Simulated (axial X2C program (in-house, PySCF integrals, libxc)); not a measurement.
## TeCr⁻: relativistic diatomic calculation

TeCr⁻, single determinant with Ω = 3/2 (not the lowest found). The distance is the PBE0 minimum at charge −1. Computed at this level: expectation values, HF and Kohn-Sham, two-component X2C with atomic mean-field Coulomb and Gaunt terms, Te dyall-acv3z, Cr dyall-acv3z (cores contracted) (axial X2C program (in-house, PySCF integrals, libxc)).

Input:
```
{"zs": [52, 24], "q": -1, "bas": ["dyall-acv3z", "dyall-acv3z"], "r0": 2.39, "levels": ["PBE0", "HF", "PBE50", "r2SCAN", "TPSSh"], "nst": 3}
```

The line is the task of a batch: nuclear charges, charge, bases, the levels to run, a first guess of the distance and further settings. This report covers the levels named above. The log is that of the reference distance, started from orbitals converged before.

Hardware: 1 thread of Arm Neoverse V2, 24 GiB of memory available, shared host.

Launched within a batch (the task file carries these settings):
```bash
python <driver script> task.json out
```

Output:
```
two-component X2C + atomic mean field  PBE0
basis functions 264  fitting functions 1382  grid points 5802
iter        total energy     max residual
   1      -7841.067900873     4.98e-05
   2      -7841.067900890     4.42e-05
   3      -7841.067900923     3.47e-05
   4      -7841.067900934     1.14e-05
   5      -7841.067900937     4.38e-06
converged
one-electron -11295.43445904  Coulomb 3424.20868692  exact exchange -55.70518843  xc functional -170.65790589  nuclear repulsion 260.82668216  atomic mean-field constant -4.30571666
```

Expectation values by level of theory:

```csv
quantity,PBE0,HF,PBE50,r2SCAN,TPSSh
effective field for an electron dipole moment (GV/cm),0.435,−2.27,−0.219,0.721,0.708
field gradient at the first nucleus (a.u.),−2.50,−4.86,−3.01,−2.64,−2.01
field gradient at the second nucleus (a.u.),−0.716,−1.02,−0.801,−0.754,−0.660
"A∥/gI, first nucleus (MHz)",−239,−436,−293,−231,−209
"A∥/gI, second nucleus (MHz)",328,122,266,441,337
```

Each column comes from one determinant with 3 or more unpaired spinors, which can mix states, in a basis with contracted cores. The levels disagree widely: the effective field runs from −2.27 to 0.721 GV/cm, A∥/gI at the first nucleus runs from −436 to −209 MHz, A∥/gI at the second nucleus runs from 122 to 441 MHz and the field gradient at the first nucleus runs from −4.86 to −2.01 a.u. They may not all have settled in the same state, and these values aren't reliable properties of the molecule.

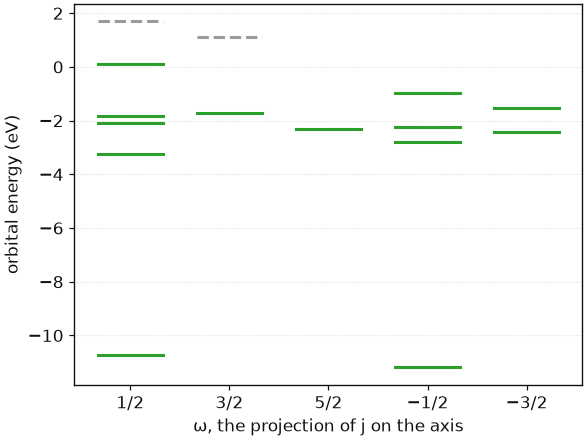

Figure 1. Orbital energies (PBE0) near the frontier at 2.53 Å, filled (solid) and empty (dashed). The highest filled spinor (1/2; 40 % Cr p, 30 % Cr s) lies at 0.10 eV, the lowest empty one (3/2; 49 % Te p, 32 % Cr d) at 1.11 eV. A filled level above zero is held only by the finite basis .

Results in brief:

- outcome: converged; the levels of theory disagree widely; a filled level lies above zero
- wall time: 12 s
- peak memory: 0.61 GiB

Remarks:

The highest filled level (PBE0, up to 0.10 eV) lies above zero. That is common for anions, where the functional's self-interaction leaves the outer electrons unbound; only the finite basis holds them, so such levels depend on it.
